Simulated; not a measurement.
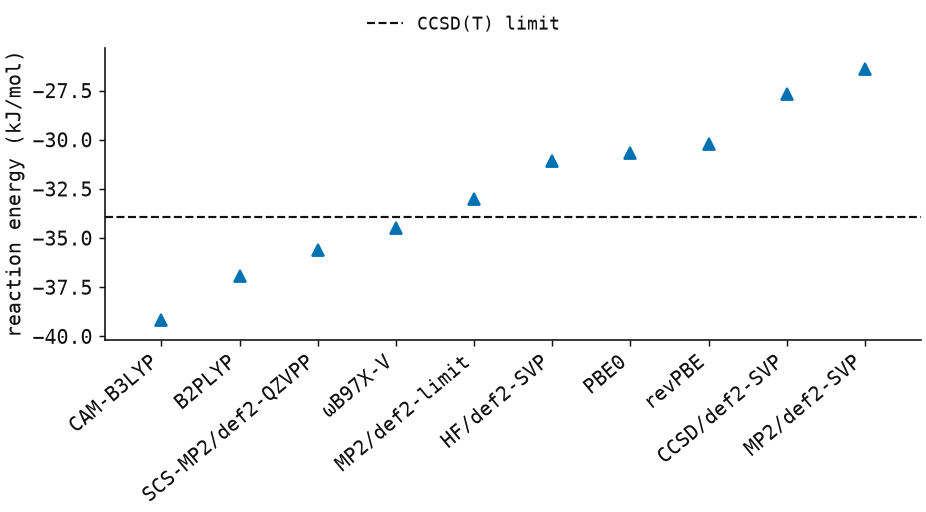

Electronic reaction energy of AlSiNH₅Cl ([AlH2][NH][SiH2]Cl) + BNH₄O (NBO) → BSiNH₅OCl (NBO[SiH2]Cl) + AlNH₄ ([NH2][AlH2]) (SMILES in brackets) at several levels (functionals in def2-TZVPP unless a basis is named), isolated molecules at PBE0-D4 triple-zeta geometries, minima by their frequencies, no zero-point or thermal terms. The line is frozen-core CCSD(T) at the basis limit (MP2 extrapolated from triple and quadruple zeta, plus CCSD(T) less MP2 in a smaller set). B2PLYP holds a correlation term that converges slowly with the basis, so part of the distance to the limit is basis error. No dispersion term is added to CAM-B3LYP, B2PLYP, PBE0 and revPBE. The distance of SCS-MP2/def2-QZVPP, HF/def2-SVP, CCSD/def2-SVP and MP2/def2-SVP to the limit includes basis error.

What do zero-point energy and temperature add?

Answer. Zero-point change −1.3 kJ/mol; at 298.15 K and 1 bar the CCSD(T) limit plus thermal terms gives an enthalpy of reaction of −34.4 and a free energy of −34.9 kJ/mol (harmonic PBE0-D4 modes, ideal gas).

What range do the values span, the line included?

Answer. From −39.2 kJ/mol (CAM-B3LYP) to −26.4 kJ/mol (MP2/def2-SVP).

Known limits of this run: one conformer of each flexible molecule.
